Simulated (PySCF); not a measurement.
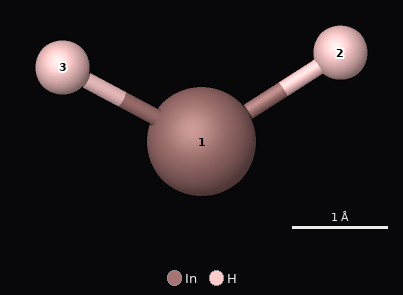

*The structure (ball-and-stick view, seen at a tilt; atoms are numbered from 1 in the order of the input). Sticks mark near contacts.*

**Polarizability calculation of InH2**

- system: InH2, multiplicity 2
- method: HF/def2-QZVPP, UHF, core potentials def2-svp (PySCF 2.14.0)

The geometry comes from this level: PBE0-D4/def2-TZVP.

What the program printed:
```
PySCF version 2.14.0

[INPUT] num. atoms = 3
[INPUT] num. electrons = 23
[INPUT] charge = 0
[INPUT] spin (= nelec alpha-beta = 2S) = 1
[INPUT] symmetry False subgroup None
[INPUT] Mole.unit = angstrom
[INPUT] Symbol           X                Y                Z      unit          X                Y                Z       unit  Magmom
[INPUT]  1 In     0.384600000000  -0.425400000000   0.149800000000 AA    0.726788667508  -0.803889493390   0.283080973460 Bohr   0.0
[INPUT]  2 H      0.691300000000   1.265400000000   0.521600000000 AA    1.306367669912   2.391259438025   0.985681146573 Bohr   0.0
[INPUT]  3 H     -1.086900000000  -0.904800000000  -0.684700000000 AA   -2.053943324790  -1.709824197506  -1.293895477490 Bohr   0.0

nuclear repulsion = 12.8141949714982
number of shells = 42
number of NR pGTOs = 217
number of NR cGTOs = 142
basis = def2-qzvpp
ecp = {'In': 'def2-svp'}

******** <class 'pyscf.scf.uhf.UHF'> ********
method = UHF
initial guess = minao
damping factor = 0
level_shift factor = 0
DIIS = <class 'pyscf.scf.diis.CDIIS'>
diis_start_cycle = 1
diis_space = 8
diis_damp = 0
SCF conv_tol = 1e-10
SCF conv_tol_grad = None
SCF max_cycles = 50
direct_scf = True
direct_scf_tol = 1e-13
number electrons alpha = 12  beta = 11
Set gradient conv threshold to 1e-05
init E= -155.998106991745
  alpha nocc = 12  HOMO = -0.488495239121741  LUMO = -0.382723434216152
  beta  nocc = 11  HOMO = -0.675506504621754  LUMO = -0.488495239121741

WARN: HOMO -0.488495239121741 >= LUMO -0.488495239121741

cycle= 1 E= -189.935436278078  delta_E= -33.9  |g|= 1.35  |ddm|= 22.3
  alpha nocc = 12  HOMO = -0.184981847117136  LUMO = 0.0445613701021841
  beta  nocc = 11  HOMO = -0.298397212225688  LUMO = 0.0419700822301308
  HOMO = -0.184981847117  LUMO = 0.0419700822301  gap/eV = 6.17568
cycle= 2 E= -190.226224505416  delta_E= -0.291  |g|= 0.646  |ddm|= 1.58
  alpha nocc = 12  HOMO = -0.272912823083497  LUMO = 0.0232924973525739
  beta  nocc = 11  HOMO = -0.369045155414256  LUMO = 0.0132034177630311
  HOMO = -0.272912823083  LUMO = 0.013203417763  gap/eV = 7.78562
cycle= 3 E= -190.323742207732  delta_E= -0.0975  |g|= 0.0789  |ddm|= 0.537
  alpha nocc = 12  HOMO = -0.280787484790238  LUMO = 0.0211639667490617
  beta  nocc = 11  HOMO = -0.376691574477904  LUMO = 0.0152643321027996
  HOMO = -0.28078748479  LUMO = 0.0152643321028  gap/eV = 8.05598
cycle= 4 E= -190.326600666836  delta_E= -0.00286  |g|= 0.0133  |ddm|= 0.0955
  alpha nocc = 12  HOMO = -0.285231625327537  LUMO = 0.0201400695726936
  beta  nocc = 11  HOMO = -0.381895116847516  LUMO = 0.0165974367750001
  HOMO = -0.285231625328  LUMO = 0.016597436775  gap/eV = 8.21319
cycle= 5 E= -190.327074643182  delta_E= -0.000474  |g|= 0.00407  |ddm|= 0.0493
  alpha nocc = 12  HOMO = -0.285302630135256  LUMO = 0.0202319846922764
  beta  nocc = 11  HOMO = -0.383081228017386  LUMO = 0.0171717981980116
  HOMO = -0.285302630135  LUMO = 0.017171798198  gap/eV = 8.23075
cycle= 6 E= -190.327126734499  delta_E= -5.21e-05  |g|= 0.00233  |ddm|= 0.0128
  alpha nocc = 12  HOMO = -0.285327012003128  LUMO = 0.0203266100263335
  beta  nocc = 11  HOMO = -0.383645855201838  LUMO = 0.0172933301733293
  HOMO = -0.285327012003  LUMO = 0.0172933301733  gap/eV = 8.23472
cycle= 7 E= -190.327140680416  delta_E= -1.39e-05  |g|= 0.00129  |ddm|= 0.00583
  alpha nocc = 12  HOMO = -0.285169784001929  LUMO = 0.0203832942670216
  beta  nocc = 11  HOMO = -0.384359621351531  LUMO = 0.0173193556491398
  HOMO = -0.285169784002  LUMO = 0.0173193556491  gap/eV = 8.23115
cycle= 8 E= -190.327147121269  delta_E= -6.44e-06  |g|= 0.000468  |ddm|= 0.00521
  alpha nocc = 12  HOMO = -0.285139884752756  LUMO = 0.0203896932618384
  beta  nocc = 11  HOMO = -0.384648091002878  LUMO = 0.0172345891847932
  HOMO = -0.285139884753  LUMO = 0.0172345891848  gap/eV = 8.22803
cycle= 9 E= -190.327147923552  delta_E= -8.02e-07  |g|= 0.000117  |ddm|= 0.00227
  alpha nocc = 12  HOMO = -0.285124352349335  LUMO = 0.0204028869126431
  beta  nocc = 11  HOMO = -0.38468541831126  LUMO = 0.0172448964870797
  HOMO = -0.285124352349  LUMO = 0.0172448964871  gap/eV = 8.22789
cycle= 10 E= -190.32714796031  delta_E= -3.68e-08  |g|= 4.27e-05  |ddm|= 0.000381
  alpha nocc = 12  HOMO = -0.285127978169138  LUMO = 0.0204058212467652
  beta  nocc = 11  HOMO = -0.384702812444279  LUMO = 0.0172476116686757
  HOMO = -0.285127978169  LUMO = 0.0172476116687  gap/eV = 8.22806
cycle= 11 E= -190.327147965222  delta_E= -4.91e-09  |g|= 9.2e-06  |ddm|= 0.00015
  alpha nocc = 12  HOMO = -0.285127452093352  LUMO = 0.0204059120022724
  beta  nocc = 11  HOMO = -0.384704827253221  LUMO = 0.0172478875091313
  HOMO = -0.285127452093  LUMO = 0.0172478875091  gap/eV = 8.22805
cycle= 12 E= -190.327147965408  delta_E= -1.86e-10  |g|= 2.86e-06  |ddm|= 2.01e-05
  alpha nocc = 12  HOMO = -0.285127409373687  LUMO = 0.0204057226591223
  beta  nocc = 11  HOMO = -0.38470561972369  LUMO = 0.017247792034878
  HOMO = -0.285127409374  LUMO = 0.0172477920349  gap/eV = 8.22805
cycle= 13 E= -190.32714796543  delta_E= -2.12e-11  |g|= 5.92e-07  |ddm|= 8.55e-06
  alpha nocc = 12  HOMO = -0.285127324484703  LUMO = 0.0204056989265377
  beta  nocc = 11  HOMO = -0.384705703996282  LUMO = 0.0172477924923211
  HOMO = -0.285127324485  LUMO = 0.0172477924923  gap/eV = 8.22805
```

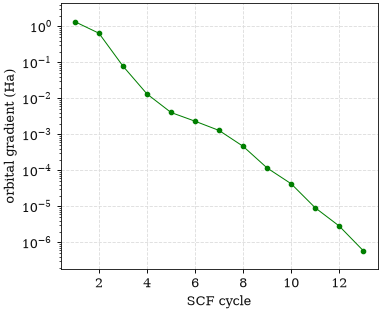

*Convergence of the self-consistent field: orbital gradient against the SCF cycle.*

The residual falls at every step.

```
Extra cycle  E= -190.327147965432  delta_E= -1.93e-12  |g|= 2.99e-07  |ddm|= 1.37e-06
converged SCF energy = -190.327147965432  <S^2> = 0.75858725  2S+1 = 2.0085689
E(HF) = -190.327147965
Isotropic polarizability 49.0739681688
Polarizability anisotropy 2.32943465322
isotropic polarizability 49.0740 bohr^3
```

This output came from the following input.

Input file (job.py):
```python
import numpy
from pyscf import gto
from pyscf.prop.polarizability import uhf

mol = gto.M(
    atom='mol.xyz',
    charge=0,
    verbose=4,
    max_memory=1860,
    basis='def2-qzvpp',
    spin=1,
    ecp={'In': 'def2-svp'},
)

mf = mol.UHF()
mf.conv_tol = 1e-10
mf.kernel()
if not mf.converged:
    mf = mf.newton().run(mf.mo_coeff, mf.mo_occ)

e_final = mf.e_tot
print('E(%s) = %.9f' % ('HF', e_final))
pol = uhf.Polarizability(mf)
alpha = pol.polarizability()
print('isotropic polarizability %.4f bohr^3' % (numpy.trace(alpha) / 3))
alpha_w = pol.polarizability_with_freq(freq=0.0774)
beta = pol.hyper_polarizability()
```

File mol.xyz:
```
3

In     0.384600    -0.425400     0.149800
H      0.691300     1.265400     0.521600
H     -1.086900    -0.904800    -0.684700
```

Launched with:
```bash
OMP_NUM_THREADS=1 python job.py
```

Key numbers:

```csv
quantity,value
outcome,converged
total energy,−190.327148 hartree
basis functions,142
⟨S²⟩,0.759
dipole moment,0.51 D
hardware,"1 thread of Arm Neoverse N1, 24 GiB of memory available, shared host"
wall time,90 s
peak memory,0.53 GiB
```

Notes:

Also noted for this run: the logged alpha LUMO, the gap or both are in doubt.
